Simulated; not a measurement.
# Molecular dynamics of SiH3BrCl2O (part 1 of 3)

The run: molecular dynamics of SiH3BrCl2O. Method and program: RKS B3LYP/def2-SVP.

It belongs to a series of runs on one base structure; here: dynamics from the highest image of the converged band. Figures and captions count atoms from 1; the log counts them from 0 in places.

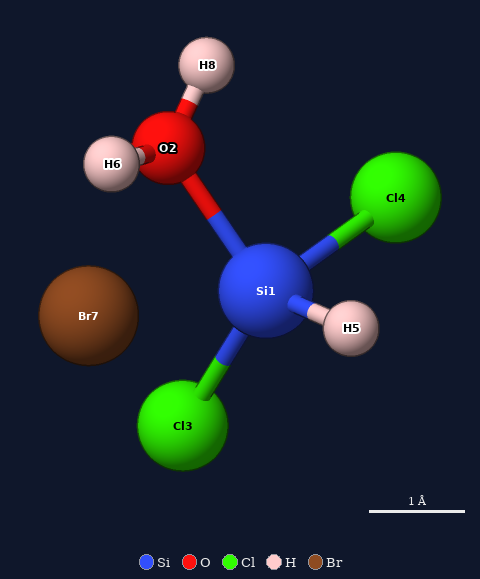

*The starting structure (ball-and-stick view, seen at an oblique angle; atoms are numbered from 1 in the order of the input).*

Bond lengths as drawn: Cl–Si 2.05 to 2.12 Å, H–O 0.98 to 1.06 Å, H–Si 1.47 Å and O–Si 1.82 Å.

**Input**
```yaml
crystal:
  periodic: [false, false, false]
  atoms:
    - { symbol: Si, position_ang: [-0.468047, -0.47684, -0.273024] }
    - { symbol: O, position_ang: [0.851837, 0.346395, 0.677107] }
    - { symbol: Cl, position_ang: [0.308376, -1.445666, -1.898065] }
    - { symbol: Cl, position_ang: [-0.609842, -1.984976, 1.212539] }
    - { symbol: H, position_ang: [-1.849517, 0.010708, -0.293445] }
    - { symbol: H, position_ang: [0.8669, 1.314968, 0.257153] }
    - { symbol: Br, position_ang: [-0.015044, 2.030279, -1.322583] }
    - { symbol: H, position_ang: [0.915237, 0.205231, 1.640417] }
basis:
  gaussian: { orbitals: def2-SVP }
hamiltonian:
  xc: b3lyp
md:
  timestep: 0.5
  n_steps: 200
  ensemble: nve
  temperature: 100.0
  initial_velocities: maxwell_boltzmann
  seed: 5767
```

Launch command:
```bash
dft run input.yaml --threads 2 --pin off --max-ram 3072MiB --backend cpu --events-out ev --progress --plain --runs-dir out
```

**Log**
```
Engine: dft, x86_64-unknown-linux-gnu
Functional definition: B3LYP
  parameter a0 = 0.2
  parameter ax = 0.72
  parameter ac = 0.81
  exchange = (1 - a0 - ax)*slater_x + ax*b88_x + a0*exact_x
  correlation = (1 - ac)*vwn_rpa_c + ac*lyp_c
1152 factors; integrals over basis functions are off by at most 4.8e-4 eV
mean field evaluation 1: about -105046.7345 eV, gradient 4.1e1 eV
mean field evaluation 2: about -105043.7961 eV, gradient 5.8e1 eV
mean field evaluation 4: about -105049.7900 eV, gradient 2.5e0 eV
mean field evaluation 8: about -105049.8101 eV, gradient 1.6e-1 eV
mean field evaluation 16: about -105049.8102 eV, gradient 1.4e-5 eV
mean field -105049.81016411 eV, -3860.5093182124 hartree, gradient 1.4e-5 eV, S^2 0.000000; 0 other end points of the search recorded, 0 dependent functions left out
the calculation of the forces begins
reference -105049.81041389 eV, -3860.5093273914 hartree; 47, 47 occupied and 68, 68 virtual orbitals, 1152 factors
md step     0: t =     0.00 fs  T =   100.0 K  F+E_penalty+E_count = -105049.81016411 eV  E_kin = 0.077556 eV  conserved = -105049.73260812 eV  (27 SCF iters)
these checks for a lower state are left out or cut short: starts, cluster_reference, orbital_swaps, neighbouring_geometries, increment
1152 factors; integrals over basis functions are off by at most 4.8e-4 eV
mean field -105049.80965081 eV, -3860.5092993490 hartree, gradient 2.5e-5 eV, S^2 0.000000; 0 other end points of the search recorded, 0 dependent functions left out
the calculation of the forces begins
reference -105049.80990068 eV, -3860.5093085313 hartree; 47, 47 occupied and 68, 68 virtual orbitals, 1152 factors
md step     1: t =     0.50 fs  T =    99.3 K  F+E_penalty+E_count = -105049.80965081 eV  E_kin = 0.077051 eV  conserved = -105049.73260026 eV  (24 SCF iters)
[... from here on the SCF iterations and repeated set-up lines of each step are left out, up to the last step ...]
md step     2: t =     1.00 fs  T =    97.3 K  F+E_penalty+E_count = -105049.80806922 eV  E_kin = 0.075486 eV  conserved = -105049.73258359 eV  (24 SCF iters)
md step     3: t =     1.50 fs  T =    94.3 K  F+E_penalty+E_count = -105049.80567338 eV  E_kin = 0.073111 eV  conserved = -105049.73256239 eV  (24 SCF iters)
md step     4: t =     2.00 fs  T =    90.6 K  F+E_penalty+E_count = -105049.80279117 eV  E_kin = 0.070250 eV  conserved = -105049.73254127 eV  (24 SCF iters)
md step     5: t =     2.50 fs  T =    86.7 K  F+E_penalty+E_count = -105049.79975381 eV  E_kin = 0.067230 eV  conserved = -105049.73252355 eV  (24 SCF iters)
md step     6: t =     3.00 fs  T =    82.9 K  F+E_penalty+E_count = -105049.79684150 eV  E_kin = 0.064330 eV  conserved = -105049.73251109 eV  (24 SCF iters)
md step     7: t =     3.50 fs  T =    79.6 K  F+E_penalty+E_count = -105049.79425307 eV  E_kin = 0.061749 eV  conserved = -105049.73250419 eV  (24 SCF iters)
md step     8: t =     4.00 fs  T =    76.8 K  F+E_penalty+E_count = -105049.79209960 eV  E_kin = 0.059597 eV  conserved = -105049.73250216 eV  (24 SCF iters)
md step     9: t =     4.50 fs  T =    74.7 K  F+E_penalty+E_count = -105049.79041331 eV  E_kin = 0.057909 eV  conserved = -105049.73250426 eV  (24 SCF iters)
md step    10: t =     5.00 fs  T =    73.0 K  F+E_penalty+E_count = -105049.78916023 eV  E_kin = 0.056650 eV  conserved = -105049.73250989 eV  (24 SCF iters)
md step    11: t =     5.50 fs  T =    71.9 K  F+E_penalty+E_count = -105049.78824998 eV  E_kin = 0.055731 eV  conserved = -105049.73251886 eV  (24 SCF iters)
md step    12: t =     6.00 fs  T =    70.9 K  F+E_penalty+E_count = -105049.78754133 eV  E_kin = 0.055011 eV  conserved = -105049.73253065 eV  (24 SCF iters)
md step    13: t =     6.50 fs  T =    70.0 K  F+E_penalty+E_count = -105049.78685061 eV  E_kin = 0.054306 eV  conserved = -105049.73254424 eV  (24 SCF iters)
md step    14: t =     7.00 fs  T =    68.9 K  F+E_penalty+E_count = -105049.78597027 eV  E_kin = 0.053413 eV  conserved = -105049.73255747 eV  (24 SCF iters)
md step    15: t =     7.50 fs  T =    67.2 K  F+E_penalty+E_count = -105049.78470459 eV  E_kin = 0.052138 eV  conserved = -105049.73256696 eV  (24 SCF iters)
md step    16: t =     8.00 fs  T =    64.9 K  F+E_penalty+E_count = -105049.78292149 eV  E_kin = 0.050352 eV  conserved = -105049.73256911 eV  (24 SCF iters)
md step    17: t =     8.50 fs  T =    62.0 K  F+E_penalty+E_count = -105049.78060839 eV  E_kin = 0.048047 eV  conserved = -105049.73256100 eV  (24 SCF iters)
md step    18: t =     9.00 fs  T =    58.5 K  F+E_penalty+E_count = -105049.77791311 eV  E_kin = 0.045371 eV  conserved = -105049.73254254 eV  (24 SCF iters)
md step    19: t =     9.50 fs  T =    55.0 K  F+E_penalty+E_count = -105049.77514383 eV  E_kin = 0.042627 eV  conserved = -105049.73251676 eV  (24 SCF iters)
md step    20: t =    10.00 fs  T =    51.9 K  F+E_penalty+E_count = -105049.77271499 eV  E_kin = 0.040224 eV  conserved = -105049.73249074 eV  (24 SCF iters)
md step    21: t =    10.50 fs  T =    49.7 K  F+E_penalty+E_count = -105049.77103848 eV  E_kin = 0.038565 eV  conserved = -105049.73247300 eV  (24 SCF iters)
md step    22: t =    11.00 fs  T =    48.9 K  F+E_penalty+E_count = -105049.77039156 eV  E_kin = 0.037921 eV  conserved = -105049.73247069 eV  (28 SCF iters)
md step    23: t =    11.50 fs  T =    49.4 K  F+E_penalty+E_count = -105049.77080797 eV  E_kin = 0.038321 eV  conserved = -105049.73248649 eV  (23 SCF iters)
md step    24: t =    12.00 fs  T =    51.0 K  F+E_penalty+E_count = -105049.77203908 eV  E_kin = 0.039522 eV  conserved = -105049.73251696 eV  (23 SCF iters)
md step    25: t =    12.50 fs  T =    52.9 K  F+E_penalty+E_count = -105049.77360774 eV  E_kin = 0.041054 eV  conserved = -105049.73255368 eV  (23 SCF iters)
md step    26: t =    13.00 fs  T =    54.6 K  F+E_penalty+E_count = -105049.77493900 eV  E_kin = 0.042352 eV  conserved = -105049.73258665 eV  (24 SCF iters)
md step    27: t =    13.50 fs  T =    55.3 K  F+E_penalty+E_count = -105049.77551911 eV  E_kin = 0.042913 eV  conserved = -105049.73260659 eV  (23 SCF iters)
md step    28: t =    14.00 fs  T =    54.7 K  F+E_penalty+E_count = -105049.77503209 eV  E_kin = 0.042423 eV  conserved = -105049.73260941 eV  (24 SCF iters)
md step    29: t =    14.50 fs  T =    52.6 K  F+E_penalty+E_count = -105049.77342797 eV  E_kin = 0.040832 eV  conserved = -105049.73259589 eV  (24 SCF iters)
md step    30: t =    15.00 fs  T =    49.4 K  F+E_penalty+E_count = -105049.77091443 eV  E_kin = 0.038344 eV  conserved = -105049.73257067 eV  (24 SCF iters)
md step    31: t =    15.50 fs  T =    45.6 K  F+E_penalty+E_count = -105049.76788565 eV  E_kin = 0.035345 eV  conserved = -105049.73254043 eV  (22 SCF iters)
md step    32: t =    16.00 fs  T =    41.7 K  F+E_penalty+E_count = -105049.76481733 eV  E_kin = 0.032305 eV  conserved = -105049.73251197 eV  (23 SCF iters)
md step    33: t =    16.50 fs  T =    38.3 K  F+E_penalty+E_count = -105049.76215937 eV  E_kin = 0.029669 eV  conserved = -105049.73249064 eV  (23 SCF iters)
md step    34: t =    17.00 fs  T =    35.8 K  F+E_penalty+E_count = -105049.76025026 eV  E_kin = 0.027771 eV  conserved = -105049.73247961 eV  (23 SCF iters)
md step    35: t =    17.50 fs  T =    34.5 K  F+E_penalty+E_count = -105049.75926575 eV  E_kin = 0.026786 eV  conserved = -105049.73247978 eV  (24 SCF iters)
md step    36: t =    18.00 fs  T =    34.4 K  F+E_penalty+E_count = -105049.75920354 eV  E_kin = 0.026714 eV  conserved = -105049.73248988 eV  (24 SCF iters)
md step    37: t =    18.50 fs  T =    35.3 K  F+E_penalty+E_count = -105049.75989989 eV  E_kin = 0.027392 eV  conserved = -105049.73250818 eV  (24 SCF iters)
md step    38: t =    19.00 fs  T =    36.8 K  F+E_penalty+E_count = -105049.76106612 eV  E_kin = 0.028535 eV  conserved = -105049.73253101 eV  (24 SCF iters)
md step    39: t =    19.50 fs  T =    38.4 K  F+E_penalty+E_count = -105049.76234491 eV  E_kin = 0.029791 eV  conserved = -105049.73255418 eV  (24 SCF iters)
md step    40: t =    20.00 fs  T =    39.7 K  F+E_penalty+E_count = -105049.76337858 eV  E_kin = 0.030806 eV  conserved = -105049.73257249 eV  (24 SCF iters)
md step    41: t =    20.50 fs  T =    40.4 K  F+E_penalty+E_count = -105049.76388952 eV  E_kin = 0.031309 eV  conserved = -105049.73258078 eV  (24 SCF iters)
md step    42: t =    21.00 fs  T =    40.2 K  F+E_penalty+E_count = -105049.76376048 eV  E_kin = 0.031185 eV  conserved = -105049.73257510 eV  (24 SCF iters)
md step    43: t =    21.50 fs  T =    39.4 K  F+E_penalty+E_count = -105049.76309316 eV  E_kin = 0.030538 eV  conserved = -105049.73255525 eV  (24 SCF iters)
md step    44: t =    22.00 fs  T =    38.3 K  F+E_penalty+E_count = -105049.76221108 eV  E_kin = 0.029686 eV  conserved = -105049.73252520 eV  (23 SCF iters)
md step    45: t =    22.50 fs  T =    37.5 K  F+E_penalty+E_count = -105049.76158808 eV  E_kin = 0.029094 eV  conserved = -105049.73249451 eV  (23 SCF iters)
md step    46: t =    23.00 fs  T =    37.7 K  F+E_penalty+E_count = -105049.76170376 eV  E_kin = 0.029230 eV  conserved = -105049.73247399 eV  (28 SCF iters)
md step    47: t =    23.50 fs  T =    39.2 K  F+E_penalty+E_count = -105049.76287767 eV  E_kin = 0.030406 eV  conserved = -105049.73247146 eV  (23 SCF iters)
md step    48: t =    24.00 fs  T =    42.1 K  F+E_penalty+E_count = -105049.76514958 eV  E_kin = 0.032662 eV  conserved = -105049.73248802 eV  (24 SCF iters)
md step    49: t =    24.50 fs  T =    46.1 K  F+E_penalty+E_count = -105049.76825996 eV  E_kin = 0.035742 eV  conserved = -105049.73251778 eV  (24 SCF iters)
md step    50: t =    25.00 fs  T =    50.5 K  F+E_penalty+E_count = -105049.77173666 eV  E_kin = 0.039186 eV  conserved = -105049.73255081 eV  (25 SCF iters)
md step    51: t =    25.50 fs  T =    54.8 K  F+E_penalty+E_count = -105049.77504483 eV  E_kin = 0.042467 eV  conserved = -105049.73257757 eV  (25 SCF iters)
md step    52: t =    26.00 fs  T =    58.2 K  F+E_penalty+E_count = -105049.77773611 eV  E_kin = 0.045144 eV  conserved = -105049.73259168 eV  (25 SCF iters)
md step    53: t =    26.50 fs  T =    60.5 K  F+E_penalty+E_count = -105049.77954894 eV  E_kin = 0.046957 eV  conserved = -105049.73259163 eV  (27 SCF iters)
md step    54: t =    27.00 fs  T =    61.7 K  F+E_penalty+E_count = -105049.78043934 eV  E_kin = 0.047860 eV  conserved = -105049.73257959 eV  (27 SCF iters)
md step    55: t =    27.50 fs  T =    61.9 K  F+E_penalty+E_count = -105049.78055281 eV  E_kin = 0.047993 eV  conserved = -105049.73256006 eV  (27 SCF iters)
md step    56: t =    28.00 fs  T =    61.4 K  F+E_penalty+E_count = -105049.78015844 eV  E_kin = 0.047620 eV  conserved = -105049.73253824 eV  (25 SCF iters)
md step    57: t =    28.50 fs  T =    60.7 K  F+E_penalty+E_count = -105049.77956952 eV  E_kin = 0.047051 eV  conserved = -105049.73251874 eV  (25 SCF iters)
md step    58: t =    29.00 fs  T =    60.0 K  F+E_penalty+E_count = -105049.77907059 eV  E_kin = 0.046566 eV  conserved = -105049.73250502 eV  (25 SCF iters)
md step    59: t =    29.50 fs  T =    59.8 K  F+E_penalty+E_count = -105049.77886427 eV  E_kin = 0.046366 eV  conserved = -105049.73249834 eV  (25 SCF iters)
md step    60: t =    30.00 fs  T =    60.0 K  F+E_penalty+E_count = -105049.77904778 eV  E_kin = 0.046549 eV  conserved = -105049.73249837 eV  (25 SCF iters)
md step    61: t =    30.50 fs  T =    60.7 K  F+E_penalty+E_count = -105049.77961768 eV  E_kin = 0.047115 eV  conserved = -105049.73250309 eV  (25 SCF iters)
md step    62: t =    31.00 fs  T =    61.9 K  F+E_penalty+E_count = -105049.78049784 eV  E_kin = 0.047988 eV  conserved = -105049.73251017 eV  (23 SCF iters)
md step    63: t =    31.50 fs  T =    63.3 K  F+E_penalty+E_count = -105049.78157614 eV  E_kin = 0.049059 eV  conserved = -105049.73251742 eV  (23 SCF iters)
md step    64: t =    32.00 fs  T =    64.7 K  F+E_penalty+E_count = -105049.78273821 eV  E_kin = 0.050215 eV  conserved = -105049.73252341 eV  (24 SCF iters)
md step    65: t =    32.50 fs  T =    66.2 K  F+E_penalty+E_count = -105049.78388917 eV  E_kin = 0.051361 eV  conserved = -105049.73252771 eV  (24 SCF iters)
md step    66: t =    33.00 fs  T =    67.6 K  F+E_penalty+E_count = -105049.78496063 eV  E_kin = 0.052430 eV  conserved = -105049.73253034 eV  (24 SCF iters)
md step    67: t =    33.50 fs  T =    68.8 K  F+E_penalty+E_count = -105049.78590848 eV  E_kin = 0.053377 eV  conserved = -105049.73253196 eV  (24 SCF iters)
md step    68: t =    34.00 fs  T =    69.9 K  F+E_penalty+E_count = -105049.78670618 eV  E_kin = 0.054174 eV  conserved = -105049.73253261 eV  (24 SCF iters)
md step    69: t =    34.50 fs  T =    70.7 K  F+E_penalty+E_count = -105049.78734264 eV  E_kin = 0.054811 eV  conserved = -105049.73253212 eV  (28 SCF iters)
md step    70: t =    35.00 fs  T =    71.3 K  F+E_penalty+E_count = -105049.78782567 eV  E_kin = 0.055296 eV  conserved = -105049.73252990 eV  (24 SCF iters)
md step    71: t =    35.50 fs  T =    71.8 K  F+E_penalty+E_count = -105049.78819093 eV  E_kin = 0.055665 eV  conserved = -105049.73252571 eV  (24 SCF iters)
md step    72: t =    36.00 fs  T =    72.2 K  F+E_penalty+E_count = -105049.78850858 eV  E_kin = 0.055990 eV  conserved = -105049.73251901 eV  (24 SCF iters)
md step    73: t =    36.50 fs  T =    72.7 K  F+E_penalty+E_count = -105049.78888536 eV  E_kin = 0.056374 eV  conserved = -105049.73251103 eV  (24 SCF iters)
md step    74: t =    37.00 fs  T =    73.4 K  F+E_penalty+E_count = -105049.78945046 eV  E_kin = 0.056948 eV  conserved = -105049.73250293 eV  (24 SCF iters)
md step    75: t =    37.50 fs  T =    74.6 K  F+E_penalty+E_count = -105049.79033229 eV  E_kin = 0.057835 eV  conserved = -105049.73249687 eV  (24 SCF iters)
md step    76: t =    38.00 fs  T =    76.2 K  F+E_penalty+E_count = -105049.79162698 eV  E_kin = 0.059133 eV  conserved = -105049.73249448 eV  (24 SCF iters)
md step    77: t =    38.50 fs  T =    78.5 K  F+E_penalty+E_count = -105049.79337272 eV  E_kin = 0.060876 eV  conserved = -105049.73249645 eV  (24 SCF iters)
md step    78: t =    39.00 fs  T =    81.3 K  F+E_penalty+E_count = -105049.79553880 eV  E_kin = 0.063037 eV  conserved = -105049.73250168 eV  (24 SCF iters)
md step    79: t =    39.50 fs  T =    84.5 K  F+E_penalty+E_count = -105049.79803774 eV  E_kin = 0.065529 eV  conserved = -105049.73250908 eV  (25 SCF iters)
md step    80: t =    40.00 fs  T =    88.0 K  F+E_penalty+E_count = -105049.80075125 eV  E_kin = 0.068235 eV  conserved = -105049.73251597 eV  (25 SCF iters)
md step    81: t =    40.50 fs  T =    91.6 K  F+E_penalty+E_count = -105049.80356748 eV  E_kin = 0.071047 eV  conserved = -105049.73252033 eV  (25 SCF iters)
md step    82: t =    41.00 fs  T =    95.3 K  F+E_penalty+E_count = -105049.80641230 eV  E_kin = 0.073890 eV  conserved = -105049.73252184 eV  (25 SCF iters)
md step    83: t =    41.50 fs  T =    99.0 K  F+E_penalty+E_count = -105049.80926246 eV  E_kin = 0.076743 eV  conserved = -105049.73251931 eV  (25 SCF iters)
md step    84: t =    42.00 fs  T =   102.7 K  F+E_penalty+E_count = -105049.81214842 eV  E_kin = 0.079634 eV  conserved = -105049.73251433 eV  (25 SCF iters)
md step    85: t =    42.50 fs  T =   106.5 K  F+E_penalty+E_count = -105049.81513751 eV  E_kin = 0.082629 eV  conserved = -105049.73250811 eV  (27 SCF iters)
md step    86: t =    43.00 fs  T =   110.6 K  F+E_penalty+E_count = -105049.81831578 eV  E_kin = 0.085814 eV  conserved = -105049.73250163 eV  (27 SCF iters)
md step    87: t =    43.50 fs  T =   115.1 K  F+E_penalty+E_count = -105049.82177351 eV  E_kin = 0.089278 eV  conserved = -105049.73249522 eV  (26 SCF iters)
md step    88: t =    44.00 fs  T =   120.1 K  F+E_penalty+E_count = -105049.82560076 eV  E_kin = 0.093112 eV  conserved = -105049.73248858 eV  (27 SCF iters)
md step    89: t =    44.50 fs  T =   125.6 K  F+E_penalty+E_count = -105049.82989329 eV  E_kin = 0.097412 eV  conserved = -105049.73248110 eV  (27 SCF iters)
md step    90: t =    45.00 fs  T =   131.9 K  F+E_penalty+E_count = -105049.83476299 eV  E_kin = 0.102291 eV  conserved = -105049.73247224 eV  (27 SCF iters)
md step    91: t =    45.50 fs  T =   139.1 K  F+E_penalty+E_count = -105049.84034553 eV  E_kin = 0.107882 eV  conserved = -105049.73246321 eV  (27 SCF iters)
md step    92: t =    46.00 fs  T =   147.4 K  F+E_penalty+E_count = -105049.84679113 eV  E_kin = 0.114336 eV  conserved = -105049.73245544 eV  (28 SCF iters)
md step    93: t =    46.50 fs  T =   157.0 K  F+E_penalty+E_count = -105049.85423923 eV  E_kin = 0.121787 eV  conserved = -105049.73245208 eV  (27 SCF iters)
md step    94: t =    47.00 fs  T =   168.0 K  F+E_penalty+E_count = -105049.86277309 eV  E_kin = 0.130316 eV  conserved = -105049.73245716 eV  (27 SCF iters)
md step    95: t =    47.50 fs  T =   180.4 K  F+E_penalty+E_count = -105049.87236383 eV  E_kin = 0.139889 eV  conserved = -105049.73247483 eV  (27 SCF iters)
md step    96: t =    48.00 fs  T =   193.8 K  F+E_penalty+E_count = -105049.88281570 eV  E_kin = 0.150307 eV  conserved = -105049.73250875 eV  (26 SCF iters)
md step    97: t =    48.50 fs  T =   207.8 K  F+E_penalty+E_count = -105049.89371980 eV  E_kin = 0.161160 eV  conserved = -105049.73256011 eV  (25 SCF iters)
md step    98: t =    49.00 fs  T =   221.5 K  F+E_penalty+E_count = -105049.90442952 eV  E_kin = 0.171800 eV  conserved = -105049.73262994 eV  (26 SCF iters)
md step    99: t =    49.50 fs  T =   233.8 K  F+E_penalty+E_count = -105049.91405927 eV  E_kin = 0.181342 eV  conserved = -105049.73271711 eV  (26 SCF iters)
md step   100: t =    50.00 fs  T =   243.3 K  F+E_penalty+E_count = -105049.92152558 eV  E_kin = 0.188711 eV  conserved = -105049.73281443 eV  (26 SCF iters)
md step   101: t =    50.50 fs  T =   248.5 K  F+E_penalty+E_count = -105049.92566458 eV  E_kin = 0.192758 eV  conserved = -105049.73290703 eV  (26 SCF iters)
md step   102: t =    51.00 fs  T =   248.2 K  F+E_penalty+E_count = -105049.92545936 eV  E_kin = 0.192489 eV  conserved = -105049.73297083 eV  (26 SCF iters)
md step   103: t =    51.50 fs  T =   241.7 K  F+E_penalty+E_count = -105049.92039616 eV  E_kin = 0.187421 eV  conserved = -105049.73297479 eV  (25 SCF iters)
md step   104: t =    52.00 fs  T =   229.5 K  F+E_penalty+E_count = -105049.91090512 eV  E_kin = 0.178014 eV  conserved = -105049.73289127 eV  (25 SCF iters)
md step   105: t =    52.50 fs  T =   214.1 K  F+E_penalty+E_count = -105049.89873004 eV  E_kin = 0.166017 eV  conserved = -105049.73271308 eV  (26 SCF iters)
```

Timing: the B3LYP/def2-SVP dynamics run behind this (8 atoms in its input) took 8.4 min on 2 threads of Intel Xeon Platinum 8488C (Sapphire Rapids), with a peak memory of 0.32 GiB. The host was shared with other jobs. The program was a development build.
